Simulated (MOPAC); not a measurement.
# BHSClF (SMILES FB(S)Cl): PM6-DH+

Aim: the vertical ionisation energy of BHSClF at PM6-DH+, from 2 runs. 

Program for the calculation: MOPAC 23.2.5.

2 further runs of the same task are left out: 2 set aside as unsound or not needed.

## Step 1: The structure to begin with

The species is BHSClF (5 atoms), meant as a singlet with charge 0. As SMILES, `FB(S)Cl`. The shape was relaxed beforehand at PM6-DH+. This is one conformer, not always the lowest.

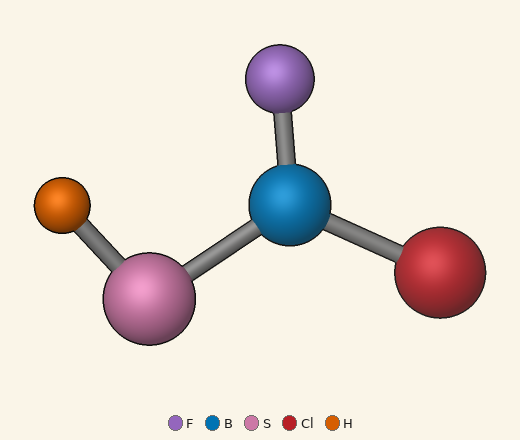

The structure, seen from a chosen angle (fluorine purple, boron blue, sulfur pink, chlorine red, hydrogen orange).

## Step 2: Vibrational wavenumbers at PM6-DH+

Input file job.mop:

```
PM6-DH+ THERMO(298,398,100) FORCE SINGLET THREADS=1 AUX(PRECISION=6)


F -0.520151 1 -1.149480 1 0.702663 1
B -0.444418 1 -0.134926 1 -0.152105 1
S 1.062809 1 0.834284 1 -0.209862 1
Cl -1.823110 1 0.206254 1 -1.182092 1
H 1.786481 1 0.193445 1 0.738439 1
```

Run with:

```
$ mopac job.mop
```

job.out:

```text
MOPAC v23.2.5
PM6-DH+ CALCULATION RESULTS
[...]
           Empirical Formula: H F B S Cl  =     5 atoms
      MOLECULAR POINT GROUP   :   Cs
[...]
 DIPOLE           X         Y         Z       TOTAL
 POINT-CHG.    -0.408     1.183    -0.000     1.252
 HYBRID         0.098     0.115     0.000     0.151
 SUM           -0.310     1.298    -0.000     1.335
          GRADIENT NORM =   0.00348
[...]
          ZERO POINT ENERGY      10.633 KCAL/MOL
[...]
 FREQUENCY           192.49         B 2 -- S 3         +49.6% (225.9%)      5.7%
[...]
 FREQUENCY           286.91         S 3 -- H 5         +99.4% ( 98.2%)      0.0%
[...]
 FREQUENCY           761.24         S 3 -- H 5         +88.5% ( 97.1%)      1.2%
[...]
 FREQUENCY           960.08         B 2 -- Cl4         +34.8% ( 91.5%)     84.8%
[...]
 FREQUENCY          1284.15         F 1 -- B 2         +49.8% ( 98.8%)    100.0%
[...]
 FREQUENCY          2665.96         S 3 -- H 5         +99.9% (100.0%)    100.0%
[...]
   TEMP. (K)   PARTITION FUNCTION   H.O.F.    ENTHALPY  HEAT CAPACITY ENTROPY
                                   KCAL/MOL   CAL/MOLE    CAL/K/MOL  CAL/K/MOL
 298.00  VIB.     0.3604D+01                  1273.9115     9.0506     6.8226
         ROT.     0.1309D+06                   888.2803     2.9808    26.3939
         INT.     0.4717D+06                  2162.1918    12.0314    33.2165
         TRA.     0.9426D+27                  1480.4672     4.9680    39.6655
         TOT.                     -133.127    3642.6589    16.9994    72.8821
 298.00  VIB.     0.3604D+01                  1273.9115     9.0506     6.8226
         ROT.     0.1309D+06                   888.2803     2.9808    26.3939
[...]
           FORCE CONSTANT IN CARTESIAN COORDINATES (Millidynes/A)
    ATOM   CHEMICAL       X               Y               Z
   NUMBER   SYMBOL  FORCE CONSTANT  FORCE CONSTANT  FORCE CONSTANT
      1       F        6.865056        0.690144        0.157099
      2       B        7.413053        4.962506        0.969414
      3       S        4.028163        4.188693        0.131294
      4      Cl        1.300776        2.850128        0.106682
      5       H        2.556054        1.865871        0.046654
[...]
 * JOB ENDED NORMALLY *
[...]
```

Wall time 0.14 s (1 thread of Intel Xeon 6975P-C (Granite Rapids), shared host).

## Step 3: The doublet cation: the energy at PM6-DH+

Input file input.mop:

```
UHF DISP DOUBLET CHARGE=1 1SCF PM6-DH+ AUX(PRECISION=6) T=10M THREADS=1
BClFHS

F     -0.520151 +1    -1.149480 +1     0.702663 +1
B     -0.444418 +1    -0.134926 +1    -0.152105 +1
S      1.062809 +1     0.834284 +1    -0.209862 +1
Cl    -1.823110 +1     0.206254 +1    -1.182092 +1
H      1.786481 +1     0.193445 +1     0.738439 +1
```

Run with:

```
$ mopac input.mop
```

input.out:

```text
MOPAC v23.2.5
PM6-DH+ CALCULATION RESULTS
[...]
           Empirical Formula: H F B S Cl  =     5 atoms
      MOLECULAR POINT GROUP   :   Cs
[...]
     SCF FIELD WAS ACHIEVED
[...]
                              SUM =         92.88442 KCAL/MOL = FINAL HEAT OF FORMATION
          TOTAL ENERGY            =       -962.65938 EV
          ELECTRONIC ENERGY       =      -2107.27627 EV
          CORE-CORE REPULSION     =       1144.61689 EV
          COSMO AREA              =        109.38 SQUARE ANGSTROMS
          COSMO VOLUME            =         95.47 CUBIC ANGSTROMS
          IONIZATION POTENTIAL    =         16.169215 EV
          ALPHA SOMO LUMO (EV)    =        -16.264 -7.182
          BETA  SOMO LUMO (EV)    =        -16.169 -9.464
          NO. OF ALPHA ELECTRONS  =         12
          NO. OF BETA  ELECTRONS  =         11
          MOLECULAR WEIGHT        =         98.3293         POINT GROUP:  Cs
[...]
                             CARTESIAN COORDINATES
   1    F       -0.520151000    -1.149480000     0.702663000
   2    B       -0.444418000    -0.134926000    -0.152105000
   3    S        1.062809000     0.834284000    -0.209862000
   4   Cl       -1.823110000     0.206254000    -1.182092000
   5    H        1.786481000     0.193445000     0.738439000
           Empirical Formula: H F B S Cl  =     5 atoms
      MOLECULAR POINT GROUP   :   Cs
[...]
              NET ATOMIC CHARGES AND DIPOLE CONTRIBUTIONS
  ATOM NO.   TYPE          CHARGE      No. of ELECS.   s-Pop       p-Pop       d-Pop
    1          F          -0.200482        7.2005     1.95163     5.24885
    2          B           0.468182        2.5318     0.98527     1.54654
    3          S           0.499006        5.5010     1.88848     3.42636     0.18616
    4         Cl           0.032950        6.9670     1.99379     4.96986     0.00339
    5          H           0.200344        0.7997     0.79966
 DIPOLE           X         Y         Z       TOTAL
 POINT-CHG.     5.602     2.487     0.770     6.177
 HYBRID         0.201     0.131    -0.009     0.240
 SUM            5.803     2.618     0.760     6.411
[...]
                    (S**2)  =    0.760787
[...]
 * JOB ENDED NORMALLY *
[...]
```

It took 0.04 s on 1 thread of Intel Xeon 6975P-C (Granite Rapids), shared host.

## Step 4: Results

At PM6-DH+:

| quantity | value |
| --- | --- |
| run 2, PM6-DH+: heat of formation | -133.1 kcal/mol |
| run 2, PM6-DH+: lowest harmonic wavenumber | 192 cm⁻¹ |
| run 2, PM6-DH+: highest harmonic wavenumber | 2666 cm⁻¹ |
| run 2, PM6-DH+: zero-point energy | 44.5 kJ/mol |
| doublet cation: total energy | -35.37708 Eh |
| doublet cation: HOMO energy (over α and β) | -16.17 eV |
| doublet cation: LUMO energy (over α and β) | -9.46 eV |
| doublet cation: dispersion energy | -0.57 kJ/mol |
| doublet cation: heat of formation | 92.9 kcal/mol |
| doublet cation: ⟨S²⟩ | 0.761 |
| vertical ionisation energy (to the doublet cation) | 9.801 eV |

**Reading.** The vertical ionisation energy comes to 9.80 eV (226 kcal/mol). All 9 modes (run 2, PM6-DH+) are real, so the shape is a minimum at this level.
